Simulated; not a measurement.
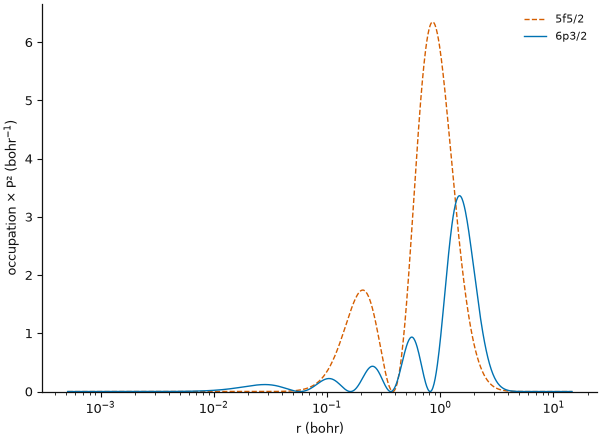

The Cf⁺ ion; electrons: [Rn] 5f8.5 6d0.5 7s1 7p1 (5f5/2: 6, 5f7/2: 2.5, 6d3/2: 0.5, 7p1/2: 1). All numbers are computed, not measured: Dirac Kohn-Sham, LDA (Slater exchange, Perdew-Wang correlation), spin-unpolarised, spherical densities, point nucleus (the in-house radial solver).

The plot shows the radial probability densities P² (large components) of 5f5/2 and 6p3/2, each times its occupation.

> Read the plot.

5f5/2: outer maximum at 0.856 bohr, ⟨r⟩ = 1.11 bohr, 1 node, eigenvalue −20.1 eV; 6p3/2: outer maximum at 1.48 bohr, ⟨r⟩ = 1.67 bohr, 4 nodes, eigenvalue −34.2 eV.

The run behind this took 0.23 s of wall time on one thread of AMD EPYC 7R43. The host was shared with other jobs.
